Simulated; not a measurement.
# Cr2N: candidate structures

Which of 2 starting structures gives the lowest energy for Cr2N? Each is relaxed alike.

Program: an electronic-structure code. Level of theory: DFT PBE, scalar-relativistic, plane waves, PAW. These are calculated values, not measurements.

## Step 1: The structure to begin with

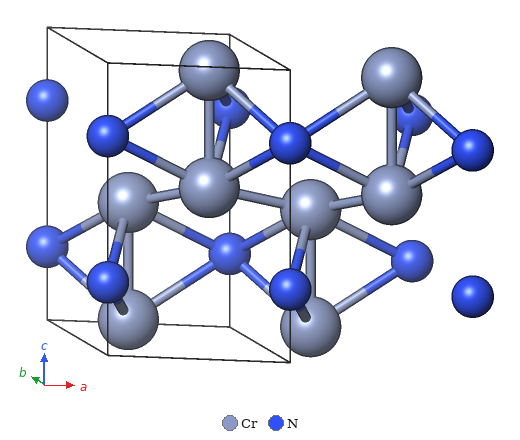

The starting structure, seen slightly off an axis (chromium light blue, nitrogen blue). 2×1×1 cells are drawn. Atoms on the faces are drawn again on the opposite ones.

Structure file:

```xyz
6
Lattice="3.5269 0.0000 0.0000 -1.7634 3.0543 0.0000 0.0000 0.0000 5.6699" Properties=species:S:1:pos:R:3 pbc="T T T"
Cr    0.0000    2.0362    2.5515
Cr    1.7634    1.0181    5.3864
Cr    0.0000    2.0362    0.2835
Cr    1.7634    1.0181    3.1185
N     0.0000    0.0000    1.4175
N     0.0000    0.0000    4.2524
```

This is candidate A: MgGa2 type (P6_3/mmc, No. 194).

## Step 2: A first look at the start (candidate A)

input.yaml reads:

```yaml
crystal:
  lattice:
    - [3.5268547791, 0.0, 0.0]
    - [-1.7634273896, 3.0543458341, 0.0]
    - [0.0, 0.0, 5.6699276915]
  atoms:
    - { symbol: Cr, position: [0.3333333333, 0.6666666667, 0.45], spin: 3.0 }
    - { symbol: Cr, position: [0.6666666667, 0.3333333333, 0.95], spin: 3.0 }
    - { symbol: Cr, position: [0.3333333333, 0.6666666667, 0.05], spin: 3.0 }
    - { symbol: Cr, position: [0.6666666667, 0.3333333333, 0.55], spin: 3.0 }
    - { symbol: "N", position: [0.0, 0.0, 0.25] }
    - { symbol: "N", position: [0.0, 0.0, 0.75] }
basis:
  ecutwfc: 420
kpoints:
  mp_grid: { grid: [6, 6, 4] }
hamiltonian:
  xc: pbe
scf:
  occupations: { method: gaussian, width: 0.1 }
  lower_state_search: "off"
output:
  forces: true
  stress: true
  eigenvalues: true
  populations: true
magnetization:
  spin_polarized: true
```

The run is started by

```bash
dft run input.yaml --threads 1 --pin off --max-ram 2560MiB --backend cpu --events-out ev --progress --plain --runs-dir out
```

The program printed, shortened:

```text
[...]
SCF converged after 14 iterations
Magnetization: 0.0000 μB (33.0000 up, 33.0000 down)
Absolute magnetization: 0.0000 μB (∫|ρ↑−ρ↓|, with the PAW one-centre terms)
Spin contamination: 0.0000 ħ² per cell (⟨S²⟩ above its minimum at these occupations)
Per-site moments (μB) at R_I (Å): [(6.939537995660626e-6, 0.8719000778770813), (6.939537995590573e-6, 0.8719000778770813), (6.939537995665664e-6, 0.8719000778770813), (6.939537995699701e-6, 0.8719000778770813), (4.366949482061652e-6, 0.9614133596242891), (4.366949482105144e-6, 0.9614133596242891)]
Free energy (F): -14270.393072 eV
[...]
E sigma→0 (E₀):  -14270.371239 eV
Entropy (-TS):   -0.043666 eV (-7.278 meV/atom)
[...]
  atom   4  Cr    -0.00000000    -0.00000000     0.09063455
  atom   5  N     -0.00000000    -0.00000000     0.00000000
  atom   6  N      0.00000000     0.00000000     0.00000000
[...]
--- Stress (GPa, compression-positive) ---
        5.800425      -0.000000       0.000000
       -0.000000       5.800425       0.000000
        0.000000       0.000000      -2.065011
  P = ⅓ Tr σ = 3.1786 GPa (31.786 kbar)
--- Band table (eV; the first three rows and the last of 42) ---
[...]
--- Löwdin populations: 6 sites ---
  site symbol       q [e]    m [muB]
     0     Cr     13.5452     0.0000
     1     Cr     13.5452     0.0000
     2     Cr     13.5452     0.0000
     3     Cr     13.5452     0.0000
     4      N      5.7736     0.0000
     5      N      5.7736     0.0000
  spilling = 0.004120 (of n_electrons = 66.000000)
```

Run time: 12 s. Hardware: 1 thread of Arm Neoverse V2, shared host; peak memory 0.38 GiB.

By site:

```
atom  Löwdin electrons
 Cr1             13.55
 Cr2             13.55
 Cr3             13.55
 Cr4             13.55
  N5              5.77
  N6              5.77
```

The Löwdin counts miss 0.27 of the 66 electrons, which the atomic orbitals do not span, so they are no charges.

The probe gives pressure 3.2 GPa, largest force 0.09 eV/Å, gap on this mesh none (metal). By this gap the next run takes a mesh of 12×12×8.

(Part 1 of 4 ends here.)
